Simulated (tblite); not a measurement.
## Geometry relaxation, with input and output: C₃H₁₂OSi₂

- system: C₃H₁₂OSi₂, SMILES C[SiH2]O[SiH](C)C
- method: GFN2-xTB geometry optimisation, gas phase (tblite 0.8.0)

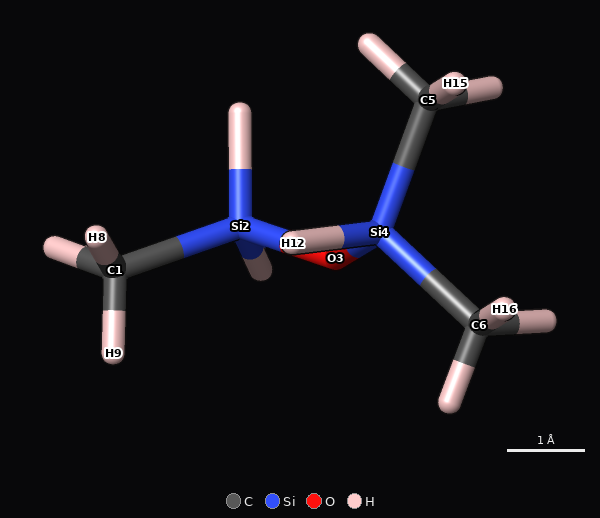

Fig. 1: The structure as given in the input (stick view, seen at a tilt; atoms are numbered from 1 in the order of the input).

### Input
```
{"job": {"xc": "GFN2-xTB", "basis": "xTB", "kind": "relax"}, "charge": 0, "multiplicity": 1}
C     -2.909700     0.271700     0.990700
Si    -1.820700     0.852300    -0.385100
O     -0.441400    -0.080200    -0.551200
Si     0.962300    -0.417100     0.239500
C      2.105300     1.038300     0.333700
C      1.831900    -1.884100    -0.507600
H     -3.810200     0.906100     1.063500
H     -2.398100     0.314100     1.961200
H     -3.244100    -0.758700     0.827800
H     -2.568100     0.824700    -1.651000
H     -1.404700     2.248700    -0.128600
H      0.592500    -0.791100     1.640600
H      2.395900     1.362300    -0.667400
H      1.629500     1.886700     0.821200
H      3.013000     0.804700     0.885100
H      2.737500    -2.131800     0.072000
H      1.190200    -2.761900    -0.508300
H      2.130000    -1.678700    -1.537600
```

The first line tells a small driver script what to run in tblite; the rest is the geometry in Å.

Run as:
```bash
OMP_NUM_THREADS=1 python <driver script> task.json out
```

### The program's output
```
step      E/eV     max force
  0    -548.37170    1.558
  1    -548.45718    0.568
  2    -548.47191    0.330
  3    -548.48524    0.313
  4    -548.49931    0.393
  5    -548.51164    0.356
  6    -548.51959    0.209
  7    -548.52464    0.165
  8    -548.52860    0.167
  9    -548.53268    0.177
 10    -548.53661    0.164
 11    -548.53994    0.173
 12    -548.54285    0.133
 13    -548.54550    0.157
 14    -548.54768    0.130
 15    -548.54953    0.110
 16    -548.55149    0.151
 17    -548.55366    0.163
 18    -548.55562    0.111
 19    -548.55708    0.101
 20    -548.55844    0.098
 21    -548.56024    0.141
 22    -548.56255    0.174
 23    -548.56475    0.138
 24    -548.56623    0.083
 25    -548.56715    0.079
 26    -548.56801    0.075
 27    -548.56889    0.070
 28    -548.56959    0.053
 29    -548.57013    0.053
 30    -548.57064    0.062
 31    -548.57123    0.075
 32    -548.57187    0.066
 33    -548.57251    0.059
 34    -548.57318    0.061
 35    -548.57386    0.058
 36    -548.57451    0.066
 37    -548.57507    0.052
 38    -548.57562    0.052
 39    -548.57621    0.055
 40    -548.57675    0.047
 41    -548.57713    0.045
 42    -548.57737    0.034
 43    -548.57737    0.034
 44    -548.57749    0.032
 45    -548.57787    0.028
 46    -548.57797    0.033
 47    -548.57828    0.034
 48    -548.57845    0.031
 49    -548.57866    0.032
 50    -548.57884    0.036
 51    -548.57906    0.035
 52    -548.57930    0.039
 53    -548.57955    0.037
 54    -548.57976    0.035
 55    -548.57992    0.028
 56    -548.58006    0.028
 57    -548.58019    0.029
 58    -548.58032    0.026
 59    -548.58044    0.029
 60    -548.58060    0.033
 61    -548.58083    0.047
 62    -548.58111    0.051
 63    -548.58138    0.037
 64    -548.58160    0.037
 65    -548.58180    0.033
 66    -548.58204    0.047
 67    -548.58231    0.047
 68    -548.58254    0.038
 69    -548.58271    0.028
 70    -548.58287    0.034
 71    -548.58304    0.031
 72    -548.58318    0.025
 73    -548.58327    0.021
 74    -548.58335    0.023
 75    -548.58344    0.026
 76    -548.58354    0.027
 77    -548.58364    0.025
 78    -548.58376    0.029
 79    -548.58392    0.042
 80    -548.58412    0.048
 81    -548.58432    0.038
 82    -548.58449    0.029
 83    -548.58465    0.031
 84    -548.58484    0.041
 85    -548.58506    0.043
 86    -548.58524    0.031
 87    -548.58537    0.031
 88    -548.58553    0.038
 89    -548.58574    0.049
 90    -548.58592    0.039
 91    -548.58601    0.018
 92    -548.58607    0.024
 93    -548.58613    0.030
 94    -548.58623    0.033
 95    -548.58643    0.041
 96    -548.58666    0.031
 97    -548.58681    0.022
 98    -548.58691    0.025
 99    -548.58702    0.028
100    -548.58714    0.023
101    -548.58725    0.020
102    -548.58733    0.018
103    -548.58740    0.016
104    -548.58749    0.022
105    -548.58760    0.028
106    -548.58768    0.024
107    -548.58773    0.015
108    -548.58776    0.014
109    -548.58779    0.014
110    -548.58782    0.016
111    -548.58783    0.015
112    -548.58785    0.007
113    -548.58785    0.006
114    -548.58786    0.007
115    -548.58787    0.012
116    -548.58789    0.012
117    -548.58789    0.007
118    -548.58790    0.003
```

### Trajectory as extended XYZ (Å, eV, eV/Å), 12 frames, from step=0 to step=118
```
18
Properties=species:S:1:pos:R:3:forces:R:3 step=0 energy=-548.37170
C    -2.9097    0.2717    0.9907   -0.7840  -0.2770   0.9550
Si   -1.8207    0.8523   -0.3851    1.2430   0.2460  -0.9060
O    -0.4414   -0.0802   -0.5512   -0.5420   0.5460   0.2600
Si    0.9623   -0.4171    0.2395   -1.2260  -0.3650   0.8320
C     2.1053    1.0383    0.3337    0.4820   0.8660  -0.1900
C     1.8319   -1.8841   -0.5076    0.5160  -0.5580  -0.3160
H    -3.8102    0.9061    1.0635    0.4300  -0.3510  -0.0020
H    -2.3981    0.3141    1.9612   -0.2190  -0.0810  -0.2760
H    -3.2441   -0.7587    0.8278    0.0520   0.2460   0.1500
H    -2.5681    0.8247   -1.6510    0.2760  -0.2060  -0.0140
H    -1.4047    2.2487   -0.1286    0.0530  -0.1960  -0.0150
H     0.5925   -0.7911    1.6406   -0.0110   0.0910  -0.2670
H     2.3959    1.3623   -0.6674    0.0570   0.0510   0.1420
H     1.6295    1.8867    0.8212    0.0670  -0.0140  -0.0280
H     3.0130    0.8047    0.8851   -0.0690   0.0240  -0.0600
H     2.7375   -2.1318    0.0720   -0.4610   0.1400  -0.3440
H     1.1902   -2.7619   -0.5083    0.1090   0.0170  -0.0710
H     2.1300   -1.6787   -1.5376    0.0270  -0.1800   0.1490
18
Properties=species:S:1:pos:R:3:forces:R:3 step=10 energy=-548.53661
C    -2.9198    0.2631    1.0117    0.1000   0.0550  -0.1180
Si   -1.7979    0.8819   -0.3928    0.0350   0.0270  -0.0310
O    -0.4486   -0.0315   -0.4862   -0.0080  -0.0020   0.0210
Si    0.9316   -0.4273    0.2951   -0.0780  -0.0390   0.0390
C     2.1001    1.0703    0.3274   -0.0150  -0.0450   0.0120
C     1.8022   -1.8996   -0.5349   -0.0460   0.0640   0.0270
H    -3.8075    0.8857    1.0801    0.0000  -0.0650   0.0600
H    -2.4047    0.2976    1.9691   -0.0530   0.0030  -0.0200
H    -3.2391   -0.7636    0.8456    0.0040   0.0590   0.0140
H    -2.4440    0.7355   -1.7039    0.1310  -0.0310   0.0930
H    -1.3637    2.2661   -0.1326   -0.0820  -0.1020  -0.0310
H     0.5346   -0.7928    1.6686    0.0500   0.0090  -0.0510
H     2.3955    1.3852   -0.6684   -0.0090  -0.0270  -0.0610
H     1.6455    1.9277    0.8119   -0.0390   0.0090   0.0370
H     3.0032    0.8217    0.8730    0.0710   0.0430   0.0290
H     2.6955   -2.1186    0.0430    0.0150  -0.0640  -0.0500
H     1.1943   -2.7989   -0.5529   -0.0380   0.0530   0.0210
H     2.1141   -1.6961   -1.5552   -0.0370   0.0520   0.0100
18
Properties=species:S:1:pos:R:3:forces:R:3 step=21 energy=-548.56024
C    -2.9083    0.2704    1.0026    0.0140  -0.0010  -0.0380
Si   -1.7740    0.8766   -0.3998   -0.0430  -0.0510   0.0440
O    -0.4256   -0.0362   -0.4410    0.0000   0.0270   0.0790
Si    0.9427   -0.4348    0.3542    0.0940   0.0870  -0.0590
C     2.1021    1.0722    0.3416    0.0090   0.0120   0.0160
C     1.7731   -1.8860   -0.5387   -0.0130  -0.0070   0.0020
H    -3.8099    0.8735    1.0882    0.0740  -0.0340  -0.0430
H    -2.3989    0.3039    1.9654   -0.0290  -0.0070  -0.0870
H    -3.2169   -0.7593    0.8309    0.0110   0.0500   0.0360
H    -2.3248    0.6592   -1.7376   -0.0200   0.0160   0.0410
H    -1.4001    2.2752   -0.1526    0.0020  -0.0320  -0.0350
H     0.5521   -0.8052    1.7200    0.0260  -0.0050   0.0420
H     2.3642    1.3590   -0.6761   -0.0470  -0.0060   0.0790
H     1.6285    1.9292    0.8151    0.0490  -0.0210  -0.0380
H     3.0299    0.8709    0.8708   -0.0530   0.0080  -0.0070
H     2.6852   -2.1662   -0.0194   -0.0320  -0.0120  -0.0040
H     1.1260   -2.7568   -0.5637    0.0150  -0.0160  -0.0430
H     2.0458   -1.6393   -1.5614   -0.0560  -0.0070   0.0150
18
Properties=species:S:1:pos:R:3:forces:R:3 step=32 energy=-548.57187
C    -2.9050    0.2609    0.9819   -0.0270   0.0100   0.0220
Si   -1.7630    0.8592   -0.4059    0.0020  -0.0250   0.0070
O    -0.4040   -0.0295   -0.3631    0.0090  -0.0030   0.0090
Si    0.9767   -0.4339    0.4034    0.0160   0.0450   0.0140
C     2.1142    1.0892    0.3649    0.0050  -0.0200   0.0000
C     1.7350   -1.8871   -0.5508    0.0070   0.0260   0.0150
H    -3.8022    0.8678    1.0489   -0.0170   0.0000   0.0080
H    -2.3944    0.3132    1.9407   -0.0380  -0.0070   0.0090
H    -3.2159   -0.7702    0.8336    0.0210   0.0180  -0.0080
H    -2.2924    0.6116   -1.7441   -0.0120  -0.0230  -0.0270
H    -1.4175    2.2700   -0.2034    0.0090   0.0060  -0.0040
H     0.6296   -0.8110    1.7831    0.0240   0.0100  -0.0290
H     2.3474    1.3584   -0.6636    0.0120   0.0260   0.0600
H     1.6369    1.9494    0.8290    0.0220  -0.0500  -0.0290
H     3.0528    0.9131    0.8823   -0.0260  -0.0040  -0.0200
H     2.6562   -2.2119   -0.0764   -0.0040  -0.0060  -0.0180
H     1.0657   -2.7417   -0.5894    0.0040   0.0400  -0.0120
H     1.9713   -1.6012   -1.5724   -0.0090  -0.0460   0.0040
18
Properties=species:S:1:pos:R:3:forces:R:3 step=42 energy=-548.57737
C    -2.9263    0.2657    0.9788   -0.0070  -0.0060  -0.0020
Si   -1.7660    0.8426   -0.4048    0.0110   0.0070   0.0110
O    -0.3977   -0.0260   -0.3079    0.0050  -0.0050  -0.0040
Si    1.0087   -0.4205    0.4127   -0.0130  -0.0160   0.0070
C     2.1407    1.1032    0.3767   -0.0120  -0.0260   0.0040
C     1.7152   -1.8819   -0.5681    0.0030   0.0080   0.0060
H    -3.8335    0.8590    1.0293   -0.0070   0.0120  -0.0290
H    -2.4384    0.3249    1.9484    0.0030   0.0100   0.0010
H    -3.2174   -0.7699    0.8258   -0.0220  -0.0140   0.0180
H    -2.2803    0.5483   -1.7428    0.0060  -0.0160   0.0150
H    -1.4146    2.2579   -0.2527   -0.0280   0.0160   0.0100
H     0.7111   -0.8025    1.8027   -0.0040   0.0010  -0.0240
H     2.3770    1.3946   -0.6434    0.0130   0.0080   0.0210
H     1.6531    1.9487    0.8542    0.0320   0.0040  -0.0090
H     3.0755    0.9209    0.8972    0.0050   0.0140  -0.0160
H     2.6354   -2.2406   -0.1184    0.0100  -0.0020  -0.0070
H     1.0152   -2.7117   -0.5930    0.0060   0.0090  -0.0040
H     1.9336   -1.6064   -1.5961    0.0000  -0.0050   0.0020
18
Properties=species:S:1:pos:R:3:forces:R:3 step=53 energy=-548.57955
C    -2.9355    0.2652    0.9789   -0.0100   0.0040   0.0060
Si   -1.7658    0.8375   -0.3989   -0.0310  -0.0140   0.0040
O    -0.3904   -0.0195   -0.3098   -0.0060   0.0220   0.0020
Si    1.0138   -0.4190    0.4123    0.0070  -0.0100  -0.0310
C     2.1519    1.1013    0.3769   -0.0050  -0.0220   0.0050
C     1.7208   -1.8796   -0.5705    0.0120  -0.0080  -0.0050
H    -3.8388    0.8671    1.0053   -0.0050  -0.0110   0.0040
H    -2.4571    0.3403    1.9525   -0.0180   0.0060  -0.0040
H    -3.2341   -0.7712    0.8433    0.0080   0.0140  -0.0020
H    -2.2754    0.5311   -1.7349    0.0020  -0.0020  -0.0060
H    -1.4488    2.2609   -0.2376    0.0090  -0.0080  -0.0070
H     0.7005   -0.8079    1.7940    0.0100  -0.0010   0.0240
H     2.3858    1.3928   -0.6444    0.0070   0.0020   0.0360
H     1.6733    1.9506    0.8578    0.0270  -0.0150  -0.0140
H     3.0886    0.9128    0.8925   -0.0040   0.0120  -0.0190
H     2.6428   -2.2398   -0.1249    0.0040   0.0120   0.0030
H     1.0224   -2.7111   -0.5944   -0.0010   0.0160  -0.0020
H     1.9372   -1.6053   -1.5995   -0.0070   0.0030   0.0080
18
Properties=species:S:1:pos:R:3:forces:R:3 step=64 energy=-548.58160
C    -2.9652    0.2698    0.9815    0.0160   0.0040  -0.0130
Si   -1.7834    0.8313   -0.3943    0.0020  -0.0050   0.0090
O    -0.3895    0.0031   -0.2959   -0.0100  -0.0040   0.0350
Si    1.0186   -0.4144    0.4100    0.0020  -0.0120  -0.0020
C     2.1782    1.0889    0.3781   -0.0090   0.0020  -0.0030
C     1.7270   -1.8709   -0.5771    0.0060  -0.0110  -0.0150
H    -3.8772    0.8601    0.9854    0.0190  -0.0110  -0.0120
H    -2.5020    0.3713    1.9602   -0.0100   0.0030  -0.0110
H    -3.2503   -0.7727    0.8643    0.0150   0.0130  -0.0070
H    -2.2769    0.5034   -1.7329   -0.0040   0.0060   0.0220
H    -1.4741    2.2585   -0.2430   -0.0120  -0.0190  -0.0130
H     0.7155   -0.8102    1.7933    0.0000   0.0050   0.0020
H     2.4091    1.3878   -0.6409   -0.0020   0.0060  -0.0020
H     1.7133    1.9389    0.8690    0.0200   0.0170   0.0020
H     3.1185    0.8889    0.8822   -0.0150  -0.0150   0.0020
H     2.6531   -2.2234   -0.1342    0.0040   0.0010   0.0140
H     1.0354   -2.7071   -0.6009   -0.0140  -0.0020   0.0060
H     1.9410   -1.5971   -1.6060   -0.0100   0.0210  -0.0170
18
Properties=species:S:1:pos:R:3:forces:R:3 step=75 energy=-548.58344
C    -2.9879    0.2742    0.9798    0.0030   0.0010  -0.0050
Si   -1.7961    0.8260   -0.3871    0.0210   0.0070  -0.0130
O    -0.3990    0.0102   -0.2529    0.0100   0.0020  -0.0030
Si    1.0247   -0.4099    0.4170   -0.0120  -0.0120   0.0180
C     2.2010    1.0802    0.3790    0.0000  -0.0010   0.0020
C     1.7289   -1.8587   -0.5864   -0.0040  -0.0010  -0.0040
H    -3.9099    0.8464    0.9494   -0.0110  -0.0030   0.0010
H    -2.5492    0.4054    1.9654    0.0010   0.0060   0.0040
H    -3.2489   -0.7755    0.8769   -0.0010  -0.0090   0.0050
H    -2.2854    0.4745   -1.7209    0.0100  -0.0050   0.0030
H    -1.5006    2.2580   -0.2659   -0.0010  -0.0090  -0.0010
H     0.7396   -0.8114    1.8032    0.0070   0.0030  -0.0080
H     2.4299    1.3848   -0.6385   -0.0070  -0.0060  -0.0140
H     1.7668    1.9380    0.8835   -0.0060   0.0020   0.0120
H     3.1405    0.8491    0.8708    0.0120   0.0080   0.0040
H     2.6599   -2.2067   -0.1499    0.0020  -0.0050   0.0020
H     1.0426   -2.6993   -0.6096   -0.0150   0.0000   0.0080
H     1.9346   -1.5788   -1.6155   -0.0100   0.0210  -0.0090
18
Properties=species:S:1:pos:R:3:forces:R:3 step=85 energy=-548.58506
C    -3.0037    0.2761    0.9735    0.0070   0.0000  -0.0070
Si   -1.7955    0.8154   -0.3829    0.0220   0.0180  -0.0320
O    -0.3903    0.0212   -0.2144   -0.0030   0.0130   0.0240
Si    1.0362   -0.4079    0.4432   -0.0240  -0.0120   0.0230
C     2.2236    1.0712    0.3879   -0.0030   0.0060  -0.0030
C     1.7170   -1.8427   -0.5930   -0.0080  -0.0030  -0.0060
H    -3.9401    0.8207    0.9023   -0.0070  -0.0020   0.0020
H    -2.5930    0.4515    1.9641   -0.0040  -0.0030   0.0090
H    -3.2325   -0.7831    0.8960   -0.0040  -0.0120   0.0190
H    -2.2659    0.4311   -1.7146    0.0110  -0.0050  -0.0040
H    -1.5210    2.2537   -0.2902    0.0060  -0.0110   0.0040
H     0.7683   -0.8180    1.8294   -0.0050   0.0050  -0.0070
H     2.4246    1.3710   -0.6367    0.0130   0.0210  -0.0110
H     1.8111    1.9322    0.9042   -0.0100   0.0120   0.0120
H     3.1741    0.8315    0.8535    0.0090   0.0040   0.0000
H     2.6568   -2.2027   -0.1866    0.0010  -0.0030  -0.0050
H     1.0258   -2.6789   -0.6173   -0.0090  -0.0130  -0.0020
H     1.8958   -1.5359   -1.6196    0.0070  -0.0150  -0.0160
18
Properties=species:S:1:pos:R:3:forces:R:3 step=96 energy=-548.58666
C    -3.0305    0.2783    0.9632    0.0040   0.0000  -0.0070
Si   -1.7988    0.8023   -0.3791    0.0260   0.0020  -0.0170
O    -0.3847    0.0505   -0.1275    0.0110   0.0080  -0.0050
Si    1.0579   -0.4033    0.4720   -0.0090  -0.0140   0.0000
C     2.2591    1.0655    0.3988   -0.0050   0.0060   0.0030
C     1.6951   -1.8264   -0.6111   -0.0080  -0.0050   0.0050
H    -3.9875    0.7736    0.8321   -0.0100   0.0000   0.0010
H    -2.6634    0.5257    1.9556   -0.0010   0.0060   0.0080
H    -3.2081   -0.7933    0.9404   -0.0030  -0.0070   0.0010
H    -2.2164    0.3617   -1.7125    0.0000   0.0090   0.0170
H    -1.5512    2.2474   -0.3258   -0.0060  -0.0120  -0.0030
H     0.8100   -0.8264    1.8574    0.0190  -0.0050  -0.0050
H     2.4288    1.3815   -0.6270    0.0050   0.0130  -0.0010
H     1.8735    1.9213    0.9437   -0.0170   0.0140   0.0070
H     3.2231    0.8118    0.8283    0.0050  -0.0110  -0.0030
H     2.6450   -2.2034   -0.2441    0.0000   0.0150  -0.0070
H     0.9982   -2.6586   -0.6276   -0.0160   0.0030  -0.0010
H     1.8411   -1.5019   -1.6382    0.0060  -0.0190   0.0070
18
Properties=species:S:1:pos:R:3:forces:R:3 step=107 energy=-548.58773
C    -3.0426    0.2794    0.9543    0.0030  -0.0020   0.0000
Si   -1.7928    0.7938   -0.3758   -0.0030  -0.0020   0.0010
O    -0.3728    0.0740   -0.0757   -0.0030   0.0030   0.0060
Si    1.0781   -0.4007    0.4840    0.0040   0.0010  -0.0140
C     2.2764    1.0708    0.4090    0.0020   0.0010   0.0020
C     1.6736   -1.8230   -0.6243   -0.0020  -0.0060   0.0050
H    -4.0129    0.7357    0.7822    0.0070   0.0010  -0.0080
H    -2.7094    0.5781    1.9448   -0.0030  -0.0010   0.0030
H    -3.1841   -0.7980    0.9701    0.0020  -0.0010   0.0000
H    -2.1786    0.3217   -1.7072   -0.0090  -0.0040  -0.0010
H    -1.5741    2.2434   -0.3522    0.0080   0.0020   0.0020
H     0.8658   -0.8421    1.8700   -0.0010   0.0010  -0.0110
H     2.4264    1.4103   -0.6126   -0.0020  -0.0040   0.0030
H     1.8992    1.9145    0.9792   -0.0040  -0.0010   0.0030
H     3.2486    0.8085    0.8146    0.0060   0.0030  -0.0030
H     2.6274   -2.2128   -0.2821    0.0010   0.0050  -0.0050
H     0.9645   -2.6452   -0.6242   -0.0060  -0.0010   0.0030
H     1.7984   -1.5021   -1.6554    0.0010   0.0050   0.0140
18
Properties=species:S:1:pos:R:3:forces:R:3 step=118 energy=-548.58790
C    -3.0498    0.2795    0.9502    0.0010   0.0000   0.0010
Si   -1.7913    0.7891   -0.3729   -0.0020   0.0010   0.0010
O    -0.3687    0.0864   -0.0477    0.0000  -0.0010  -0.0020
Si    1.0868   -0.3984    0.4902    0.0020   0.0000  -0.0010
C     2.2885    1.0702    0.4132    0.0000   0.0010   0.0000
C     1.6645   -1.8188   -0.6292    0.0000   0.0000   0.0000
H    -4.0238    0.7172    0.7533    0.0010  -0.0010   0.0010
H    -2.7372    0.6022    1.9398   -0.0020   0.0010   0.0010
H    -3.1743   -0.7996    0.9845    0.0000   0.0000  -0.0010
H    -2.1698    0.2986   -1.7002    0.0020  -0.0010  -0.0010
H    -1.5792    2.2398   -0.3650    0.0030   0.0000   0.0000
H     0.8841   -0.8477    1.8745    0.0000   0.0010   0.0000
H     2.4264    1.4182   -0.6071   -0.0030   0.0000   0.0000
H     1.9180    1.9089    0.9952    0.0020   0.0020   0.0010
H     3.2656    0.8044    0.8044   -0.0020  -0.0020   0.0000
H     2.6213   -2.2130   -0.3009   -0.0010   0.0010  -0.0010
H     0.9518   -2.6380   -0.6240    0.0000   0.0000   0.0010
H     1.7781   -1.4926   -1.6596    0.0010  -0.0010   0.0000
```

### Summary

| quantity | value |
| --- | --- |
| outcome | converged |
| total energy | −548.5879 eV |
| hardware | 1 CPU thread, shared host |
| wall time | 0.72 s |
| peak memory | 0.2 GiB |

Hardware: one thread of Arm Neoverse V2. The machine was shared with other jobs.
